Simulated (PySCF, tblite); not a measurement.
**C5H10FGeN: geometry, infrared bands and NMR shifts**

What infrared bands and NMR shifts should C5H10FGeN (`N=C1[CH2][GeH]([CH2]CF)[CH2]1`) show?

The runs use tblite 0.8.0 and PySCF 2.14.0, with density-fitted response routines of our own; the level of theory stands in each step. All values are computed, except where a source is named. Atoms count from 0, in the outputs and in this text.

## Step 1: Starting geometry

18 atoms, charge 0, multiplicity 1; geometry from: force field or distance geometry start.

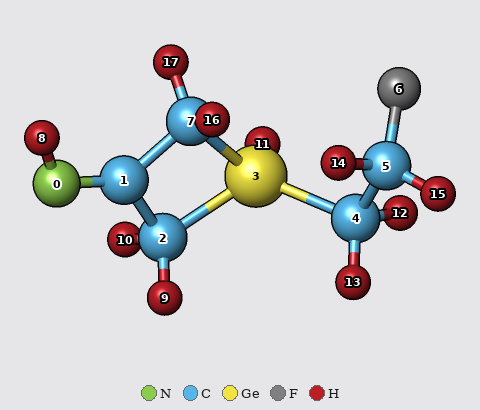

As it starts; nitrogen green, carbon blue, germanium yellow, fluorine grey, hydrogen red, atoms numbered.

## Step 2: Geometry optimisation with GFN2-xTB

Job settings and geometry (Å):

```
{"job": {"kind": "relax", "xc": "GFN2-xTB", "basis": "xTB"}, "charge": 0, "multiplicity": 1}
N     -2.988400     1.175600     0.280800
C     -1.982500     0.531300    -0.150700
C     -1.591100    -0.912400     0.055200
Ge    -0.023500    -0.800800    -0.989700
C      1.684500    -0.987200    -0.096100
C      2.457300     0.310200    -0.203200
F      2.679300     0.646600    -1.522200
C     -0.800500     0.943300    -0.961500
H     -3.059200     2.169600     0.032500
H     -1.556900    -1.158900     1.119900
H     -2.385700    -1.566100    -0.435100
H     -0.135600    -1.659700    -2.257100
H      2.274700    -1.724800    -0.672100
H      1.618500    -1.353100     0.951400
H      1.813700     1.111600     0.243300
H      3.360800     0.270500     0.429000
H     -0.255500     1.725500    -0.401300
H     -1.118700     1.285300    -1.964100
```

Started as:

```
OMP_NUM_THREADS=1 python probes_run.py task.json out
```

This one command runs all jobs of the session in turn.

Log:

```text
step      E/eV     max force
  0    -688.22577    3.843
  1    -688.55672    1.308
  2    -688.64297    1.351
  3    -688.73007    0.882
  4    -688.80303    0.555
  5    -688.83381    0.402
  6    -688.85700    0.319
  7    -688.87083    0.295
  8    -688.88135    0.226
  9    -688.88585    0.140
 10    -688.88824    0.137
 11    -688.89044    0.134
 12    -688.89358    0.166
 13    -688.89745    0.165
 14    -688.90084    0.110
 15    -688.90303    0.111
 16    -688.90467    0.108
 17    -688.90646    0.115
 18    -688.90900    0.154
 19    -688.91243    0.206
 20    -688.91632    0.189
 21    -688.92000    0.165
 22    -688.92341    0.136
 23    -688.92689    0.157
 24    -688.92998    0.140
 25    -688.93211    0.098
 26    -688.93343    0.080
 27    -688.93459    0.099
 28    -688.93596    0.113
 29    -688.93720    0.085
 30    -688.93805    0.077
 31    -688.93866    0.062
 32    -688.93929    0.083
 33    -688.93986    0.075
 34    -688.94025    0.053
 35    -688.94050    0.048
 36    -688.94071    0.048
 37    -688.94095    0.063
 38    -688.94120    0.055
 39    -688.94134    0.031
 40    -688.94142    0.022
 41    -688.94150    0.026
 42    -688.94161    0.036
 43    -688.94177    0.043
 44    -688.94198    0.041
 45    -688.94225    0.037
 46    -688.94256    0.045
 47    -688.94290    0.056
 48    -688.94327    0.052
 49    -688.94370    0.052
 50    -688.94416    0.051
 51    -688.94458    0.044
 52    -688.94491    0.037
 53    -688.94520    0.037
 54    -688.94553    0.045
 55    -688.94598    0.057
 56    -688.94650    0.065
 57    -688.94701    0.060
 58    -688.94744    0.054
 59    -688.94784    0.054
 60    -688.94826    0.052
 61    -688.94869    0.055
 62    -688.94907    0.059
 63    -688.94941    0.046
 64    -688.94974    0.056
 65    -688.95010    0.100
 66    -688.95062    0.072
 67    -688.95173    0.090
 68    -688.95227    0.088
 69    -688.95334    0.083
 70    -688.95430    0.077
 71    -688.95535    0.090
 72    -688.95610    0.086
 73    -688.95691    0.086
 74    -688.95779    0.077
 75    -688.95914    0.105
 76    -688.96051    0.126
 77    -688.96207    0.117
 78    -688.96341    0.085
 79    -688.96428    0.078
 80    -688.96495    0.060
 81    -688.96531    0.043
 82    -688.96586    0.041
 83    -688.96626    0.061
 84    -688.96703    0.078
 85    -688.96775    0.078
 86    -688.96847    0.064
 87    -688.96917    0.064
 88    -688.97005    0.068
 89    -688.97102    0.079
 90    -688.97188    0.066
 91    -688.97255    0.068
 92    -688.97317    0.064
 93    -688.97365    0.075
 94    -688.97423    0.058
 95    -688.97462    0.037
 96    -688.97485    0.031
 97    -688.97501    0.025
 98    -688.97526    0.031
 99    -688.97536    0.025
100    -688.97543    0.018
101    -688.97549    0.018
102    -688.97558    0.022
103    -688.97567    0.020
104    -688.97575    0.024
105    -688.97581    0.022
106    -688.97588    0.020
107    -688.97595    0.021
108    -688.97603    0.021
109    -688.97612    0.021
110    -688.97621    0.027
111    -688.97631    0.023
112    -688.97643    0.020
113    -688.97658    0.021
114    -688.97670    0.023
115    -688.97686    0.027
116    -688.97709    0.036
117    -688.97739    0.038
118    -688.97767    0.039
119    -688.97785    0.025
120    -688.97796    0.032
121    -688.97806    0.025
122    -688.97822    0.021
123    -688.97836    0.021
124    -688.97848    0.024
125    -688.97858    0.025
126    -688.97869    0.023
127    -688.97881    0.026
128    -688.97890    0.026
129    -688.97895    0.017
130    -688.97899    0.014
131    -688.97901    0.013
132    -688.97903    0.014
133    -688.97906    0.016
134    -688.97910    0.015
135    -688.97915    0.016
136    -688.97924    0.019
137    -688.97936    0.024
138    -688.97953    0.033
139    -688.97973    0.034
140    -688.97992    0.030
141    -688.98011    0.034
142    -688.98032    0.040
143    -688.98056    0.042
144    -688.98092    0.042
145    -688.98142    0.041
146    -688.98182    0.054
147    -688.98241    0.058
148    -688.98301    0.085
149    -688.98324    0.218
150    -688.98441    0.067
151    -688.98511    0.060
152    -688.98594    0.057
153    -688.98640    0.067
154    -688.98705    0.062
155    -688.98767    0.044
156    -688.98806    0.043
157    -688.98826    0.063
158    -688.98840    0.029
159    -688.98851    0.027
160    -688.98860    0.021
161    -688.98869    0.018
162    -688.98875    0.013
163    -688.98877    0.007
```

Step by step: (not every step is listed)

| step | energy from step 0 (eV) | largest force (eV/Å) |
| --- | --- | --- |
| 0 | 0.0000 | 3.8427 |
| 1 | -0.3310 | 1.3080 |
| 2 | -0.4172 | 1.3509 |
| 3 | -0.5043 | 0.8816 |
| 4 | -0.5773 | 0.5546 |
| 5 | -0.6080 | 0.4019 |
| 6 | -0.6312 | 0.3190 |
| 7 | -0.6451 | 0.2948 |
| 8 | -0.6556 | 0.2257 |
| 23 | -0.7011 | 0.1573 |
| 38 | -0.7154 | 0.0549 |
| 53 | -0.7194 | 0.0374 |
| 68 | -0.7265 | 0.0884 |
| 83 | -0.7405 | 0.0605 |
| 98 | -0.7495 | 0.0314 |
| 113 | -0.7508 | 0.0208 |
| 128 | -0.7531 | 0.0263 |
| 143 | -0.7548 | 0.0422 |
| 158 | -0.7626 | 0.0288 |
| 159 | -0.7627 | 0.0273 |
| 160 | -0.7628 | 0.0214 |
| 161 | -0.7629 | 0.0181 |
| 162 | -0.7630 | 0.0135 |
| 163 | -0.7630 | 0.0071 |

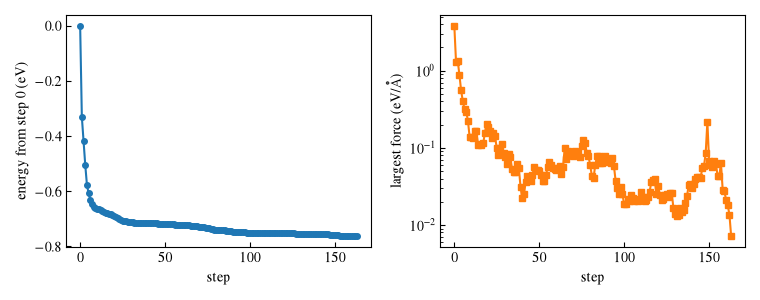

Energy and largest force along the relaxation.

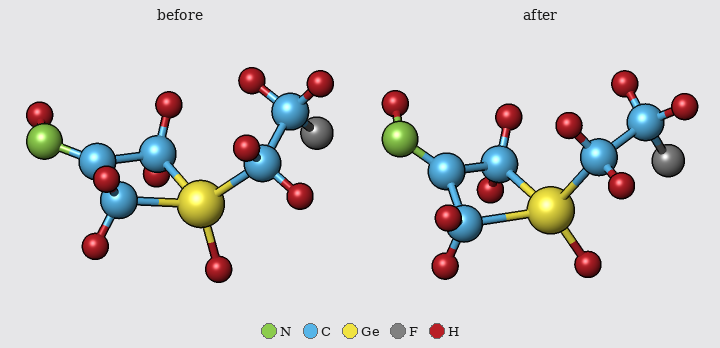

The geometry before (left) and after (right).

Distances of close pairs at the start and the end, largest changes first:

| bond | before (Å) | after (Å) | change (Å) |
| --- | --- | --- | --- |
| C2–Ge3 | 1.887 | 2.002 | +0.115 |
| Ge3–C7 | 1.910 | 1.998 | +0.088 |
| Ge3–C4 | 1.937 | 2.003 | +0.066 |
| C2–H10 | 1.140 | 1.089 | -0.051 |
| C5–H14 | 1.121 | 1.093 | -0.027 |
| C1–C7 | 1.491 | 1.518 | +0.026 |
| C4–H13 | 1.112 | 1.088 | -0.023 |
| Ge3–H11 | 1.535 | 1.517 | -0.019 |

The end geometry stands in the next job.

## Step 3: Harmonic vibrations with GFN2-xTB

Job settings and geometry (Å):

```
{"job": {"kind": "ir", "xc": "GFN2-xTB", "basis": "xTB"}, "charge": 0, "multiplicity": 1}
N     -2.665322     0.958810     0.771950
C     -1.940542     0.422940    -0.098043
C     -1.765792    -1.063826    -0.241084
Ge     0.015995    -0.698703    -1.078644
C      1.553483    -0.764838     0.203351
C      2.605030     0.219525    -0.261839
F      2.667462     0.174270    -1.644018
C     -0.966637     1.040503    -1.084708
H     -2.644914     1.977447     0.783922
H     -1.886929    -1.599802     0.695454
H     -2.491452    -1.459277    -0.949925
H      0.358847    -1.364910    -2.397158
H      1.960357    -1.774499     0.223475
H      1.225489    -0.511792     1.209458
H      2.335845     1.248242    -0.007483
H      3.609628    -0.008335     0.107519
H     -0.515657     1.969978    -0.739567
H     -1.463650     1.240586    -2.033834
```

Log:

```text
mode    cm-1     km/mol
  1      33.3      2.35
  2      44.9      5.11
  3     100.7      6.53
  4     109.2      1.38
  5     145.1      1.01
  6     201.1      5.91
  7     346.6     15.03
  8     401.3     10.72
  9     420.0      8.71
 10     452.4     13.94
 11     482.4     33.59
 12     569.4     38.37
 13     574.1     46.05
 14     582.6     61.82
 15     628.6     24.27
 16     688.6     38.17
 17     756.5    130.88
 18     763.3     66.62
 19     832.9     55.27
 20     865.7      3.94
 21     928.4     46.27
 22     957.3     27.61
 23     983.8     15.04
 24    1043.4     50.95
 25    1058.1     31.57
 26    1067.9     10.37
 27    1108.8     11.07
 28    1125.0      2.10
 29    1151.8     16.11
 30    1174.8     13.46
 31    1245.2      2.88
 32    1270.8    144.07
 33    1313.9     10.40
 34    1412.9     16.70
 35    1416.6      1.07
 36    1437.7      2.18
 37    1455.6      0.72
 38    1761.3    195.60
 39    1882.7    486.19
 40    2942.9     41.16
 41    2954.7     18.76
 42    2967.5     20.42
 43    2981.0     12.32
 44    2982.2     32.54
 45    2993.0     37.30
 46    3002.9     21.82
 47    3022.2     19.36
 48    3318.2     34.30
```

The strongest bands and the atoms that carry them (share of the mass-weighted mode):

| cm⁻¹ | km/mol | atoms |
| --- | --- | --- |
| 583 | 61.8 | C2 24 %, C7 24 %, Ge3 13 % |
| 756 | 130.9 | H10 15 %, H9 15 %, C2 13 %, C7 12 % |
| 763 | 66.6 | C4 29 %, H13 27 %, H11 15 %, H12 15 % |
| 833 | 55.3 | H8 58 %, H17 14 %, H10 10 % |
| 1043 | 51.0 | H8 34 %, C1 31 %, C2 12 %, C7 10 % |
| 1271 | 144.1 | H8 44 %, C1 33 %, N0 13 % |
| 1761 | 195.6 | C1 62 %, N0 34 % |
| 1883 | 486.2 | H11 97 % |

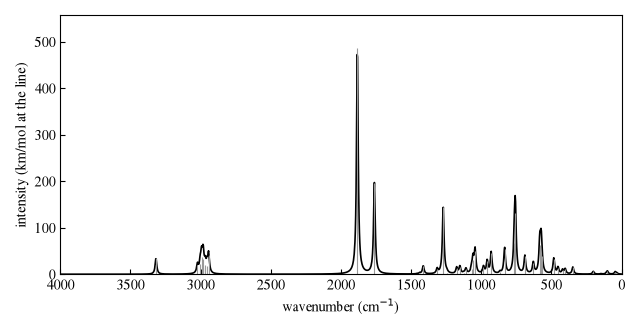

The infrared spectrum from these modes, unscaled. Lines are broadened to a width of 14 cm⁻¹ (Lorentzian).

## Step 4: Nuclear shieldings: PBE0/pcSseg-1

Same as in step 3 but for these lines:

```diff
@@ -1,2 +1,2 @@
-{"job": {"kind": "ir", "xc": "GFN2-xTB", "basis": "xTB"}, "charge": 0, "multiplicity": 1}
+{"job": {"kind": "nmr", "xc": "PBE0", "basis": "pcSseg-1"}, "charge": 0, "multiplicity": 1}
 N     -2.665322     0.958810     0.771950
```

Method: GIAO PBE0/pcSseg-1 NMR shielding, non-relativistic, gas phase.

Log:

```text
coarse grid: 68456 points
cycle   1  E = -2427.0620947684  dE =  2.569e-01  |g| = 1.062e+00  |ddm| = 3.890e+00
cycle   2  E = -2426.9593768259  dE =  1.027e-01  |g| = 1.271e+00  |ddm| = 1.653e+00
cycle   3  E = -2427.1865732320  dE = -2.272e-01  |g| = 1.844e-01  |ddm| = 1.113e+00
cycle   4  E = -2427.1918308174  dE = -5.258e-03  |g| = 9.807e-02  |ddm| = 2.087e-01
cycle   5  E = -2427.1938004277  dE = -1.970e-03  |g| = 1.531e-02  |ddm| = 8.382e-02
cycle   6  E = -2427.1938469087  dE = -4.648e-05  |g| = 5.195e-03  |ddm| = 1.497e-02
cycle   7  E = -2427.1938520011  dE = -5.092e-06  |g| = 1.035e-03  |ddm| = 4.672e-03
final grid: 145400 points
cycle   8  E = -2427.1939203756  dE = -5.236e-08  |g| = 1.328e-03  |ddm| = 4.622e-03
cycle   9  E = -2427.1939200967  dE =  2.789e-07  |g| = 1.909e-03  |ddm| = 2.804e-03
cycle  10  E = -2427.1939207567  dE = -6.599e-07  |g| = 1.322e-04  |ddm| = 1.454e-03
cycle  11  E = -2427.1939207609  dE = -4.195e-09  |g| = 3.913e-05  |ddm| = 1.762e-04
cycle  12  E = -2427.1939207611  dE = -2.292e-10  |g| = 6.343e-06  |ddm| = 3.267e-05
converged SCF energy = -2427.1939207611

GIAO shielding tensors (ppm)
atom      isotropic    diamagn.    paramagn.     s11        s22        s33       span
  0 N      -72.854     319.422    -392.276   -359.021    -52.082    192.543    551.564
  1 C        5.695     255.387    -249.691   -102.808      4.065    115.830    218.638
  2 C      150.479     252.975    -102.497    117.381    150.856    183.200     65.819
  3 Ge    1470.279    2754.656   -1284.377   1343.682   1405.423   1661.732    318.050
  4 C      165.611     251.920     -86.308    139.783    172.890    184.161     44.377
  5 C      102.382     242.724    -140.342     62.448     84.959    159.739     97.291
  6 F      394.813     476.301     -81.488    337.790    382.734    463.914    126.125
  7 C      150.440     254.670    -104.229    112.262    150.144    188.915     76.653
  8 H       21.594      32.584     -10.990     13.551     24.813     26.419     12.868
  9 H       29.299      31.322      -2.023     24.859     27.146     35.891     11.033
 10 H       28.866      30.010      -1.144     25.506     26.490     34.603      9.097
 11 H       26.695      29.002      -2.306     19.442     22.474     38.170     18.727
 12 H       29.722      30.250      -0.528     25.121     27.742     36.302     11.182
 13 H       30.446      32.682      -2.236     25.502     28.793     37.041     11.539
 14 H       26.995      29.745      -2.750     23.010     26.261     31.714      8.704
 15 H       26.517      26.816      -0.299     21.785     26.020     31.745      9.960
 16 H       29.557      32.995      -3.438     24.869     28.490     35.312     10.442
 17 H       28.842      30.609      -1.767     25.328     26.877     34.321      8.993
```

It took 42 s on 1 thread of Arm Neoverse V2, shared host; peak memory 1 GiB.

The references, computed at this level on geometries of the same kind, shield at (ppm): ¹H TMS 31.72, ¹³C TMS 186.9, ¹⁹F CFCl3 170.9, ¹⁵N NH3 267.7, ⁷³Ge GeMe4 1331. Their shielding less the atom's gives the shift. The references are single molecules in the gas phase, so shifts against H2O, NH3, PH3, H3PO4 or CFCl3 are not on the usual liquid scales and can be off by tens of ppm. Atoms listed in one row are averaged.

| atoms | environment | σ (ppm) | δ (ppm) |
| --- | --- | --- | --- |
| C1 | C=N carbon | 5.7 | 181.2 |
| C5 | sp3 CH2 bonded to F | 102.4 | 84.5 |
| C7 | sp3 CH2 bonded to Ge | 150.4 | 36.5 |
| C2 | sp3 CH2 bonded to Ge | 150.5 | 36.4 |
| C4 | sp3 CH2 bonded to Ge | 165.6 | 21.3 |
| H8 | hydrogen on an imine nitrogen | 21.59 | 10.12 |
| H11 | hydrogen on a germanium bonded to 3 C, in a 4-membered ring | 26.70 | 5.02 |
| H14, H15 | hydrogen on an sp3 CH2 bonded to F | 26.76 | 4.96 |
| H17 | hydrogen on an sp3 CH2 bonded to Ge | 28.84 | 2.88 |
| H10 | hydrogen on an sp3 CH2 bonded to Ge | 28.87 | 2.85 |
| H9 | hydrogen on an sp3 CH2 bonded to Ge | 29.30 | 2.42 |
| H16 | hydrogen on an sp3 CH2 bonded to Ge | 29.56 | 2.16 |
| H12, H13 | hydrogen on an sp3 CH2 bonded to Ge | 30.08 | 1.63 |
| N0 | imine nitrogen | -72.9 | 340.6 |
| Ge3 | germanium bonded to 3 C, H, in a 4-membered ring | 1470 | -139 |
| F6 | fluorine on an sp3 carbon | 394.8 | -223.9 |

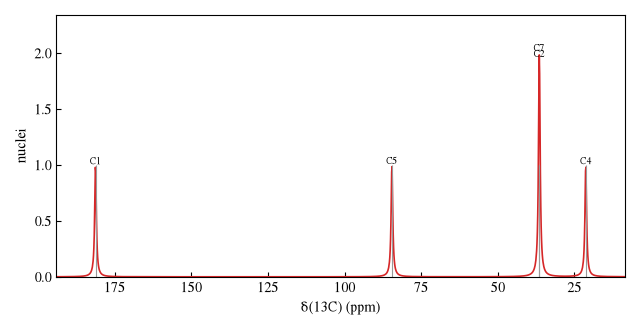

¹³C lines at the computed shifts, without couplings. Lines are broadened to a width of 0.64 ppm (Lorentzian).

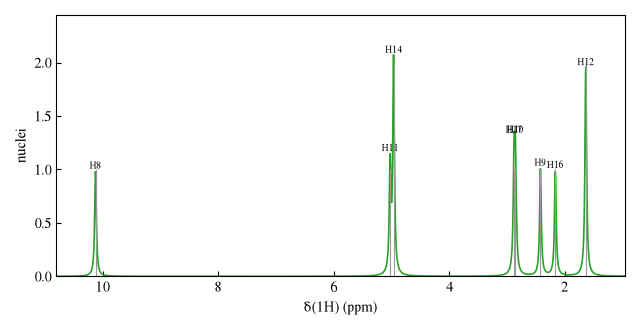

¹H lines at the computed shifts, without couplings. Lines are broadened to a width of 0.03 ppm (Lorentzian).

Charges from the same density, by scheme (e):

| atoms | Mulliken | IAO | Hirshfeld | ESP fit |
| --- | --- | --- | --- | --- |
| N0 | -0.33 | -0.46 | -0.26 | -0.82 |
| C1 | -0.05 | 0.20 | 0.08 | 0.83 |
| C2 | -0.36 | -0.53 | -0.17 | -0.86 |
| Ge3 | 0.55 | 0.75 | 0.37 | 0.66 |
| C4 | -0.54 | -0.52 | -0.16 | -0.34 |
| C5 | 0.17 | 0.05 | 0.02 | 0.18 |
| F6 | -0.34 | -0.33 | -0.11 | -0.27 |
| C7 | -0.39 | -0.56 | -0.17 | -0.69 |

Mulliken charges:

N0 -0.33; C1 -0.05; C2 -0.36; Ge3 0.55; C4 -0.54; C5 0.17; F6 -0.34; C7 -0.39; H8 0.15; H9 0.14; H10 0.15; H11 0.02; H12 0.15; H13 0.15; H14 0.11; H15 0.12; H16 0.14; H17 0.16

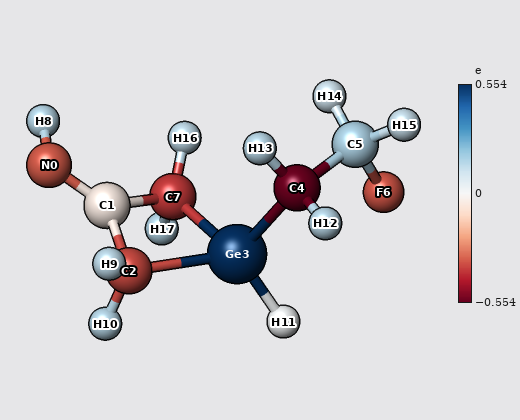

Mulliken charges, as colours on the atoms.

Mayer bond orders: N0–C1 2.10, C1–C2 0.94, C2–Ge3 0.94, Ge3–C4 0.92, C4–C5 1.03, C5–F6 0.86, Ge3–C7 0.93, C7–C1 0.94.

Ring of atoms C1, C2, Ge3, C7: NICS(0) 1.7, NICS(1) -1.9, NICS(1)zz 2.4 ppm (means of both faces).

## Step 5: Outcome

```
                                                              quantity                                                value
                             strongest single infrared mode (GFN2-xTB)                                1883 cm⁻¹, 486 km/mol
                                          zero-point energy (GFN2-xTB)                                        85.7 kcal/mol
                                ¹³C shifts against TMS (PBE0/pcSseg-1)                    181.2, 84.5, 36.5, 36.4, 21.3 ppm
¹H shifts against TMS (PBE0/pcSseg-1, means over atoms taken as alike)  10.12, 5.02, 4.96, 2.88, 2.85, 2.42, 2.16, 1.63 ppm
                                ¹⁵N shifts against NH3 (PBE0/pcSseg-1)                                            340.6 ppm
                             ⁷³Ge shifts against GeMe4 (PBE0/pcSseg-1)                                             -139 ppm
                              ¹⁹F shifts against CFCl3 (PBE0/pcSseg-1)                                           -223.9 ppm
```

**Reading.** Relaxing lowered the energy by 0.763 eV in 163 steps; the close pair that moved most is C2–Ge3, from 1.887 to 2.002 Å. No mode is imaginary among the 48: a minimum at this level. The strongest single mode, at 1883 cm⁻¹, moves mainly H11. GFN2-xTB is a fitted tight-binding method: band positions and strengths are rough. Its intensities can rank the bands wrongly. At PBE0/pcSseg-1: Shielding is most anisotropic at N0 (span 552 ppm, paramagnetic term -392 ppm). Spin-orbit coupling is left out, which matters for shieldings and couplings at and beside the heavy atoms.
